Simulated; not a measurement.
**Geometry relaxation, with input and output: SiCl₄ (charge +1)**

System: SiCl₄, charge +1, multiplicity 2.
Method: UKS PBE0-D4/def2-TZVPP.

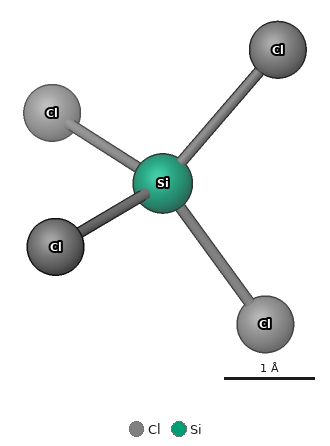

Fig. 1: The input geometry (ball-and-stick view, seen at a tilt).

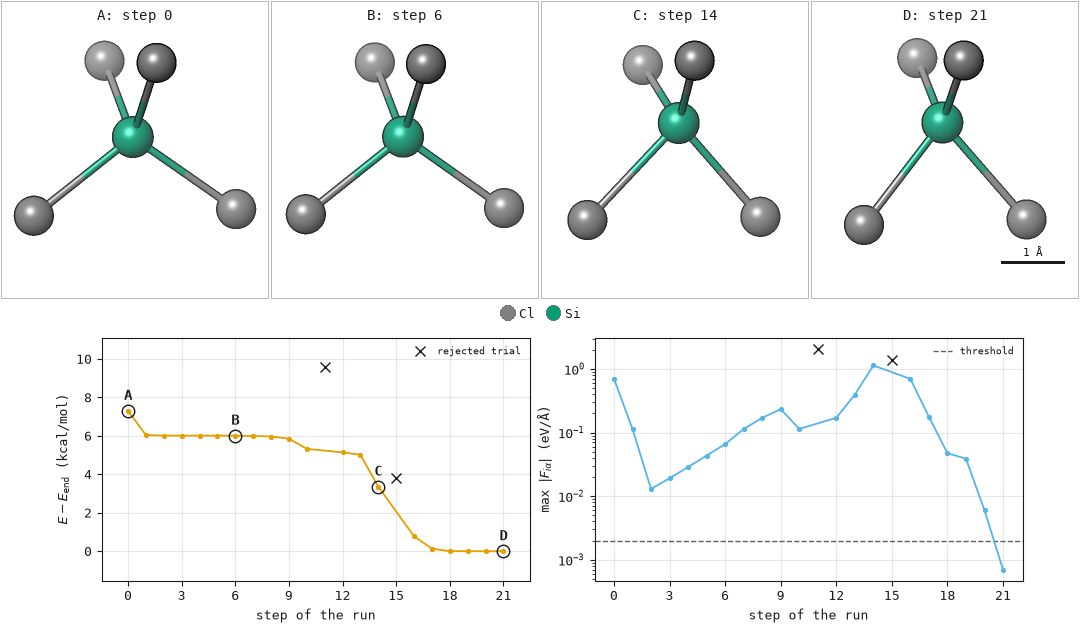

Fig. 2: Frames of the relaxation (ball-and-stick view, seen at a tilt) above the curves, on which the letters mark them (the first geometry is step 0 here and step 1 in the log).

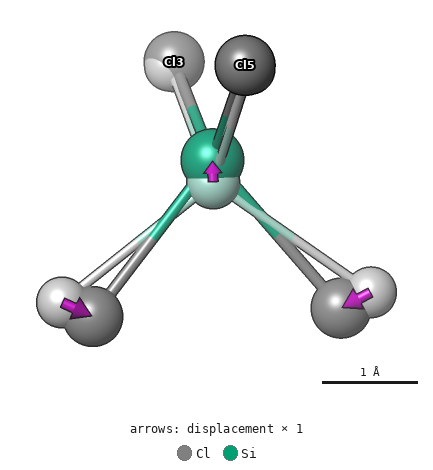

Fig. 3: Start (faint) and end (solid) with the displacements as pink arrows, at true length (ball-and-stick view, seen at a tilt). The two geometries are laid on each other by the best rigid fit. The largest moves after the best rigid fit, 0.36 Å, are those of Cl1 and Cl4. By element the largest moves are Cl 0.36 Å, Si 0.23 Å. Among the contacts that change: Si2–Cl3 2.051 → 1.965 Å, Cl1–Si2 2.051 → 2.089 Å. Among the angles that change: Cl1–Si2–Cl4 107.6° → 79.9°, Cl3–Si2–Cl5 107.6° → 117.6°, Cl1–Si2–Cl5 107.6° → 113.4°. Over 21 geometry steps the energy falls by 7.30 kcal/mol. Largest force component: 0.7 eV/Å at the start, 0.0007 eV/Å at the end. The line search rejected the trial steps at points 11, 15 (counted from 0) and went back. (Atoms are counted from 1 in the order of the input.)

The input and output of the run follow.

The input
```yaml
crystal:
  periodic: [false, false, false]
  atoms:
    - { symbol: Cl, position_ang: [-1.15395566, -1.2794303, -1.11257462] }
    - { symbol: Si, position_ang: [0.00111923, 1.857e-05, -0.00039482] }
    - { symbol: Cl, position_ang: [-0.75614978, 1.90428923, 0.09129682] }
    - { symbol: Cl, position_ang: [0.06750827, -0.73186685, 1.9148756] }
    - { symbol: Cl, position_ang: [1.84445794, 0.10652936, -0.89291298] }
magnetization:
  spin_polarized: true
  initial_magnetization: 1
total_charge: 1
basis:
  gaussian: { orbitals: def2-TZVPP }
hamiltonian:
  xc: pbe0
  dispersion: d4
relax:
  f_tol: 0.002
  max_steps: 150
```

Launched with:
```bash
dft run input.yaml --threads 4 --pin off --max-ram 10240MiB --backend cpu --events-out ev --progress --plain --runs-dir out
```

The program's output
```
The last accepted step is kept in [file] (removed where the run ends without a failure and the disk answers)
Engine: dft, x86_64-unknown-linux-gnu
Functional definition: PBE0
  parameter a = 0.25
  parameter kappa = 0.804
  parameter beta = 0.06672455060314922
  exchange = (1 - a)*pbe_x(kappa = kappa, mu = beta*pi^2/3) + a*exact_x
  correlation = pbe_c(beta = beta)
1591 factors; their error is unknown
mean field evaluation 1: about -57943.3938 eV, gradient 1.7e1 eV
mean field evaluation 2: about -57943.9196 eV, gradient 1.3e1 eV
mean field evaluation 4: about -57944.4898 eV, gradient 1.1e0 eV
mean field evaluation 8: about -57944.6418 eV, gradient 9.2e-2 eV
mean field evaluation 16: about -57944.6418 eV, gradient 1.3e-3 eV
mean field evaluation 32: about -57944.6418 eV, gradient 7.9e-6 eV
mean field evaluation 64: about -57944.5967 eV, gradient 4.5e-1 eV
mean field -57944.64181864 eV, -2129.4263105463 hartree, gradient 4.8e-6 eV, S^2 0.755204; 8 other end points of the search recorded, 0 dependent functions left out
the calculation of the forces begins
reference -57944.64184511 eV, -2129.4263115189 hartree; 41, 40 occupied and 169, 170 virtual orbitals, 1591 factors
relax step   1: F+E_penalty+E_count = -57944.85808936 eV  Δ(F+E_penalty+E_count) = +0.000e0 eV  max|allowed force component| = 7.044e-1 eV/Å  Δτ_max = 0.0000 Å  (308 SCF iters, accepted)
these checks for a lower state are left out or cut short: starts, cluster_reference, orbital_swaps, neighbouring_geometries, increment
1591 factors; their error is unknown
mean field -57944.69323830 eV, -2129.4282001836 hartree, gradient 9.7e-6 eV, S^2 0.755106; 1 other end points of the search recorded, 0 dependent functions left out
[... from here on the field's lines of each further geometry are left out, up to the last ...]
relax step   2: F+E_penalty+E_count = -57944.91260036 eV  Δ(F+E_penalty+E_count) = -5.451e-2 eV  max|allowed force component| = 1.137e-1 eV/Å  Δτ_max = 0.0412 Å  (143 SCF iters, accepted)
relax step   3: F+E_penalty+E_count = -57944.91380529 eV  Δ(F+E_penalty+E_count) = -1.205e-3 eV  max|allowed force component| = 1.303e-2 eV/Å  Δτ_max = 0.0057 Å  (146 SCF iters, accepted)
relax step   4: F+E_penalty+E_count = -57944.91382285 eV  Δ(F+E_penalty+E_count) = -1.755e-5 eV  max|allowed force component| = 1.913e-2 eV/Å  Δτ_max = 0.0008 Å  (131 SCF iters, accepted)
relax step   5: F+E_penalty+E_count = -57944.91385701 eV  Δ(F+E_penalty+E_count) = -3.416e-5 eV  max|allowed force component| = 2.875e-2 eV/Å  Δτ_max = 0.0013 Å  (130 SCF iters, accepted)
relax step   6: F+E_penalty+E_count = -57944.91393617 eV  Δ(F+E_penalty+E_count) = -7.917e-5 eV  max|allowed force component| = 4.350e-2 eV/Å  Δτ_max = 0.0020 Å  (142 SCF iters, accepted)
relax step   7: F+E_penalty+E_count = -57944.91411944 eV  Δ(F+E_penalty+E_count) = -1.833e-4 eV  max|allowed force component| = 6.583e-2 eV/Å  Δτ_max = 0.0031 Å  (141 SCF iters, accepted)
relax step   8: F+E_penalty+E_count = -57944.91471377 eV  Δ(F+E_penalty+E_count) = -5.943e-4 eV  max|allowed force component| = 1.138e-1 eV/Å  Δτ_max = 0.0066 Å  (157 SCF iters, accepted)
relax step   9: F+E_penalty+E_count = -57944.91595833 eV  Δ(F+E_penalty+E_count) = -1.245e-3 eV  max|allowed force component| = 1.711e-1 eV/Å  Δτ_max = 0.0083 Å  (213 SCF iters, accepted)
relax step  10: F+E_penalty+E_count = -57944.92071115 eV  Δ(F+E_penalty+E_count) = -4.753e-3 eV  max|allowed force component| = 2.337e-1 eV/Å  Δτ_max = 0.0188 Å  (126 SCF iters, accepted)
relax step  11: F+E_penalty+E_count = -57944.94376585 eV  Δ(F+E_penalty+E_count) = -2.305e-2 eV  max|allowed force component| = 1.143e-1 eV/Å  Δτ_max = 0.0584 Å  (113 SCF iters, accepted)
relax step  12: F+E_penalty+E_count = -57944.75903083 eV  Δ(F+E_penalty+E_count) = +1.847e-1 eV  max|allowed force component| = 2.098e0 eV/Å  Δτ_max = 0.1955 Å  (66 SCF iters, rejected (line search))
relax step  13: F+E_penalty+E_count = -57944.95166724 eV  Δ(F+E_penalty+E_count) = -7.901e-3 eV  max|allowed force component| = 1.708e-1 eV/Å  Δτ_max = 0.0397 Å  (110 SCF iters, accepted)
relax step  14: F+E_penalty+E_count = -57944.95710478 eV  Δ(F+E_penalty+E_count) = -5.438e-3 eV  max|allowed force component| = 3.954e-1 eV/Å  Δτ_max = 0.0358 Å  (78 SCF iters, accepted)
relax step  15: F+E_penalty+E_count = -57945.02925079 eV  Δ(F+E_penalty+E_count) = -7.215e-2 eV  max|allowed force component| = 1.137e0 eV/Å  Δτ_max = 0.1466 Å  (61 SCF iters, accepted)
relax step  16: F+E_penalty+E_count = -57945.01038299 eV  Δ(F+E_penalty+E_count) = +1.887e-2 eV  max|allowed force component| = 1.389e0 eV/Å  Δτ_max = 0.1948 Å  (44 SCF iters, rejected (line search))
relax step  17: F+E_penalty+E_count = -57945.14114496 eV  Δ(F+E_penalty+E_count) = -1.119e-1 eV  max|allowed force component| = 6.998e-1 eV/Å  Δτ_max = 0.0949 Å  (45 SCF iters, accepted)
relax step  18: F+E_penalty+E_count = -57945.16893816 eV  Δ(F+E_penalty+E_count) = -2.779e-2 eV  max|allowed force component| = 1.768e-1 eV/Å  Δτ_max = 0.0732 Å  (42 SCF iters, accepted)
relax step  19: F+E_penalty+E_count = -57945.17445080 eV  Δ(F+E_penalty+E_count) = -5.513e-3 eV  max|allowed force component| = 4.744e-2 eV/Å  Δτ_max = 0.0322 Å  (41 SCF iters, accepted)
relax step  20: F+E_penalty+E_count = -57945.17464156 eV  Δ(F+E_penalty+E_count) = -1.908e-4 eV  max|allowed force component| = 3.889e-2 eV/Å  Δτ_max = 0.0082 Å  (37 SCF iters, accepted)
relax step  21: F+E_penalty+E_count = -57945.17473806 eV  Δ(F+E_penalty+E_count) = -9.650e-5 eV  max|allowed force component| = 5.983e-3 eV/Å  Δτ_max = 0.0034 Å  (34 SCF iters, accepted)
the calculation of the forces begins
reference -57944.95600133 eV, -2129.4378565470 hartree; 41, 40 occupied and 169, 170 virtual orbitals, 1591 factors
relax step  22: F+E_penalty+E_count = -57945.17474273 eV  Δ(F+E_penalty+E_count) = -4.677e-6 eV  max|allowed force component| = 6.991e-4 eV/Å  Δτ_max = 0.0006 Å  (30 SCF iters, accepted)
1591 factors; their error is unknown
mean field -57944.95597551 eV, -2129.4378555983 hartree, gradient 1.9e-5 eV, S^2 0.755906; 3 other end points of the search recorded, 0 dependent functions left out
the calculation of the forces begins
reference -57944.95600133 eV, -2129.4378565470 hartree; 41, 40 occupied and 169, 170 virtual orbitals, 1591 factors
Total energy: -57945.17476855 eV, -2129.4458960941 hartree
Atom 0 at    -1.158636    -1.324398    -0.757252 Å, force    -0.000106    -0.000084    -0.000330 eV/Å
Atom 1 at     0.106250     0.193583    -0.077695 Å, force     0.000131    -0.000428    -0.000076 eV/Å
Atom 2 at    -0.771828     1.947813     0.037292 Å, force    -0.000024     0.000468    -0.000079 eV/Å
Atom 3 at    -0.076462    -0.941657     1.666930 Å, force    -0.000038    -0.000194     0.000699 eV/Å
Atom 4 at     1.903657     0.124199    -0.868985 Å, force     0.000038     0.000239    -0.000214 eV/Å
Dipole moment:    -0.115998    -0.212545     0.085319 e Å
```

Trajectory as extended XYZ (Å, eV, eV/Å), 22 frames, from step=1 to step=22
```
5
Properties=species:S:1:pos:R:3:forces:R:3 step=1 energy=-57944.85809
Cl   -1.1540   -1.2794   -1.1126    0.4247   0.4734   0.4117
Si    0.0011    0.0000   -0.0004   -0.0004   0.0018  -0.0047
Cl   -0.7561    1.9043    0.0913    0.2779  -0.7040  -0.0341
Cl    0.0675   -0.7319    1.9149   -0.0233   0.2687  -0.7044
Cl    1.8445    0.1065   -0.8929   -0.6789  -0.0399   0.3314
5
Properties=species:S:1:pos:R:3:forces:R:3 step=2 energy=-57944.91260
Cl   -1.1324   -1.2528   -1.0903   -0.0672  -0.0738  -0.0621
Si    0.0013    0.0001   -0.0008    0.0025   0.0028  -0.0083
Cl   -0.7425    1.8658    0.0886   -0.0443   0.1087   0.0066
Cl    0.0677   -0.7175    1.8763    0.0031  -0.0435   0.1137
Cl    1.8088    0.1039   -0.8735    0.1058   0.0058  -0.0499
5
Properties=species:S:1:pos:R:3:forces:R:3 step=3 energy=-57944.91380
Cl   -1.1356   -1.2563   -1.0927    0.0025   0.0034   0.0054
Si    0.0015    0.0003   -0.0013    0.0068   0.0041  -0.0130
Cl   -0.7446    1.8707    0.0892    0.0013  -0.0065   0.0016
Cl    0.0675   -0.7193    1.8809   -0.0012   0.0001   0.0001
Cl    1.8141    0.1042   -0.8759   -0.0094  -0.0010   0.0059
5
Properties=species:S:1:pos:R:3:forces:R:3 step=4 energy=-57944.91382
Cl   -1.1357   -1.2563   -1.0921   -0.0014  -0.0004   0.0032
Si    0.0019    0.0005   -0.0020    0.0115   0.0059  -0.0191
Cl   -0.7448    1.8703    0.0897   -0.0015  -0.0016   0.0028
Cl    0.0672   -0.7191    1.8803   -0.0016  -0.0028   0.0078
Cl    1.8144    0.1041   -0.8757   -0.0071  -0.0011   0.0054
5
Properties=species:S:1:pos:R:3:forces:R:3 step=5 energy=-57944.91386
Cl   -1.1362   -1.2566   -1.0913   -0.0023  -0.0008   0.0047
Si    0.0026    0.0009   -0.0031    0.0182   0.0087  -0.0288
Cl   -0.7453    1.8701    0.0905   -0.0024  -0.0021   0.0042
Cl    0.0666   -0.7188    1.8797   -0.0025  -0.0041   0.0115
Cl    1.8153    0.1039   -0.8755   -0.0110  -0.0018   0.0083
5
Properties=species:S:1:pos:R:3:forces:R:3 step=6 energy=-57944.91394
Cl   -1.1370   -1.2569   -1.0901   -0.0036  -0.0013   0.0071
Si    0.0037    0.0014   -0.0047    0.0282   0.0132  -0.0435
Cl   -0.7461    1.8698    0.0917   -0.0037  -0.0031   0.0064
Cl    0.0658   -0.7183    1.8787   -0.0038  -0.0061   0.0174
Cl    1.8166    0.1037   -0.8754   -0.0170  -0.0027   0.0126
5
Properties=species:S:1:pos:R:3:forces:R:3 step=7 energy=-57944.91412
Cl   -1.1382   -1.2575   -1.0882   -0.0056  -0.0020   0.0106
Si    0.0053    0.0021   -0.0072    0.0434   0.0198  -0.0658
Cl   -0.7472    1.8692    0.0935   -0.0058  -0.0045   0.0097
Cl    0.0645   -0.7176    1.8773   -0.0059  -0.0092   0.0262
Cl    1.8186    0.1033   -0.8751   -0.0262  -0.0041   0.0193
5
Properties=species:S:1:pos:R:3:forces:R:3 step=8 energy=-57944.91471
Cl   -1.1409   -1.2566   -1.0843   -0.0109  -0.0122   0.0152
Si    0.0102    0.0031   -0.0114    0.0657   0.0353  -0.1138
Cl   -0.7505    1.8666    0.0962   -0.0091   0.0009   0.0201
Cl    0.0613   -0.7164    1.8751   -0.0074  -0.0163   0.0452
Cl    1.8229    0.1028   -0.8753   -0.0383  -0.0079   0.0333
5
Properties=species:S:1:pos:R:3:forces:R:3 step=9 energy=-57944.91596
Cl   -1.1436   -1.2602   -1.0797   -0.0123  -0.0008   0.0295
Si    0.0129    0.0056   -0.0188    0.1093   0.0520  -0.1711
Cl   -0.7527    1.8668    0.1021   -0.0140  -0.0166   0.0235
Cl    0.0585   -0.7143    1.8703   -0.0169  -0.0251   0.0715
Cl    1.8278    0.1016   -0.8736   -0.0660  -0.0095   0.0467
5
Properties=species:S:1:pos:R:3:forces:R:3 step=10 energy=-57944.92071
Cl   -1.1485   -1.2605   -1.0698   -0.0246  -0.0093   0.0626
Si    0.0273    0.0084   -0.0306    0.1189   0.0779  -0.2337
Cl   -0.7582    1.8620    0.1098   -0.0257  -0.0323   0.0545
Cl    0.0471   -0.7123    1.8678   -0.0243  -0.0147   0.0455
Cl    1.8353    0.1019   -0.8769   -0.0443  -0.0216   0.0712
5
Properties=species:S:1:pos:R:3:forces:R:3 step=11 energy=-57944.94377
Cl   -1.1684   -1.2566   -1.0391   -0.0372  -0.0509   0.0762
Si    0.0598    0.0224   -0.0770    0.0730   0.0340  -0.1081
Cl   -0.7808    1.8432    0.1317   -0.0350   0.0020   0.0890
Cl    0.0274   -0.7060    1.8569   -0.0332   0.0419  -0.1143
Cl    1.8651    0.0965   -0.8722    0.0324  -0.0271   0.0572
5
Properties=species:S:1:pos:R:3:forces:R:3 step=12 energy=-57944.75903 accepted=F
Cl   -1.2235   -1.2970   -0.9235    0.6476   0.3730  -0.1491
Si    0.1315    0.0832   -0.2484   -2.0985  -0.1126   1.3932
Cl   -0.8371    1.8151    0.2423    0.5897  -0.3150  -0.5281
Cl   -0.0360   -0.6703    1.7639    0.1922  -0.0364  -0.2239
Cl    1.9680    0.0686   -0.8340    0.6691   0.0910  -0.4921
5
Properties=species:S:1:pos:R:3:forces:R:3 step=13 energy=-57944.95167
Cl   -1.1697   -1.2865   -1.0130    0.0017   0.0210   0.0494
Si    0.0551    0.0398   -0.1083    0.0960   0.1708  -0.0786
Cl   -0.7786    1.8573    0.1595    0.0251  -0.1231  -0.0359
Cl    0.0158   -0.7021    1.8222   -0.0474  -0.0661   0.0632
Cl    1.8804    0.0910   -0.8601   -0.0754  -0.0027   0.0019
5
Properties=species:S:1:pos:R:3:forces:R:3 step=14 energy=-57944.95711
Cl   -1.1720   -1.2850   -0.9773   -0.0250  -0.1178   0.0009
Si    0.0743    0.0561   -0.1268   -0.1435   0.3954   0.2646
Cl   -0.7855    1.8519    0.1611    0.1018  -0.1103  -0.1379
Cl   -0.0081   -0.7173    1.8093    0.0053  -0.1458  -0.0684
Cl    1.8942    0.0938   -0.8659    0.0615  -0.0215  -0.0592
5
Properties=species:S:1:pos:R:3:forces:R:3 step=15 energy=-57945.02925
Cl   -1.1696   -1.2978   -0.8313   -0.0071  -0.2914   0.0613
Si    0.1251    0.1341   -0.1739   -0.8142   0.7409   1.1373
Cl   -0.8009    1.8701    0.1418    0.3282  -0.1445  -0.4274
Cl   -0.0858   -0.8123    1.7427    0.0879  -0.2604  -0.5296
Cl    1.9341    0.1054   -0.8789    0.4052  -0.0446  -0.2416
5
Properties=species:S:1:pos:R:3:forces:R:3 step=16 energy=-57945.01038 accepted=F
Cl   -1.1579   -1.3228   -0.6560    0.0013   0.0462  -0.6654
Si    0.1610    0.2256   -0.1773   -1.2433  -0.5414   1.3894
Cl   -0.7985    1.9314    0.0759    0.3037  -0.0583  -0.2382
Cl   -0.1607   -0.9656    1.6487    0.5330   0.5413  -0.2489
Cl    1.9591    0.1309   -0.8910    0.4053   0.0122  -0.2369
5
Properties=species:S:1:pos:R:3:forces:R:3 step=17 energy=-57945.14115
Cl   -1.1540   -1.3071   -0.7680   -0.2483  -0.4210  -0.1522
Si    0.1130    0.1595   -0.1195    0.1724   0.6998   0.3868
Cl   -0.7809    1.9114    0.0828    0.1477  -0.0806  -0.1733
Cl   -0.1011   -0.8909    1.6918    0.0822  -0.1458  -0.1093
Cl    1.9259    0.1267   -0.8868   -0.1539  -0.0524   0.0479
5
Properties=species:S:1:pos:R:3:forces:R:3 step=18 energy=-57945.16894
Cl   -1.1535   -1.3418   -0.7330   -0.0003   0.0840  -0.1225
Si    0.1097    0.2014   -0.0862   -0.1644  -0.1768   0.1261
Cl   -0.7579    1.9557    0.0406   -0.0637   0.0562  -0.0110
Cl   -0.0970   -0.9517    1.6513    0.0842   0.0642   0.0764
Cl    1.9017    0.1360   -0.8724    0.1443  -0.0277  -0.0689
5
Properties=species:S:1:pos:R:3:forces:R:3 step=19 energy=-57945.17445
Cl   -1.1590   -1.3253   -0.7601    0.0009  -0.0037   0.0156
Si    0.1052    0.1901   -0.0738    0.0234   0.0474  -0.0465
Cl   -0.7674    1.9478    0.0350   -0.0149  -0.0085   0.0125
Cl   -0.0770   -0.9418    1.6698   -0.0056  -0.0152   0.0058
Cl    1.9011    0.1287   -0.8707   -0.0039  -0.0200   0.0126
5
Properties=species:S:1:pos:R:3:forces:R:3 step=20 energy=-57945.17464
Cl   -1.1590   -1.3263   -0.7551    0.0054   0.0115  -0.0071
Si    0.1058    0.1943   -0.0808   -0.0069  -0.0279   0.0389
Cl   -0.7707    1.9488    0.0382   -0.0043   0.0011  -0.0054
Cl   -0.0776   -0.9425    1.6664    0.0058   0.0174  -0.0200
Cl    1.9045    0.1253   -0.8684    0.0001  -0.0020  -0.0064
5
Properties=species:S:1:pos:R:3:forces:R:3 step=21 energy=-57945.17474
Cl   -1.1582   -1.3240   -0.7571   -0.0057  -0.0057  -0.0036
Si    0.1062    0.1937   -0.0775    0.0044   0.0055  -0.0031
Cl   -0.7723    1.9478    0.0372    0.0020  -0.0005   0.0002
Cl   -0.0763   -0.9417    1.6667   -0.0001  -0.0017   0.0060
Cl    1.9036    0.1236   -0.8690   -0.0006   0.0024   0.0006
5
Properties=species:S:1:pos:R:3:forces:R:3 step=22 energy=-57945.17474
Cl   -1.1586   -1.3244   -0.7573   -0.0001  -0.0001  -0.0003
Si    0.1062    0.1936   -0.0777    0.0001  -0.0004  -0.0001
Cl   -0.7718    1.9478    0.0373    0.0000   0.0005  -0.0001
Cl   -0.0765   -0.9417    1.6669    0.0000  -0.0002   0.0007
Cl    1.9037    0.1242   -0.8690    0.0000   0.0002  -0.0002
```

Results in brief

| quantity | value |
| --- | --- |
| outcome | converged |
| total energy | −57945.1748 eV |
| mean-field energy | −57944.9560 eV |
| ⟨S²⟩ | 0.756 |
| SCF solution under orbital rotations | stable |
| largest force (length of the vector) at the end | 0.001 eV/Å |
| hardware | 4 threads of AMD EPYC (Zen 5), 24 GiB of memory available, shared host |
| wall time | 2.3 min (CPU time 8.9 min) |
| peak memory | 1.5 GiB |
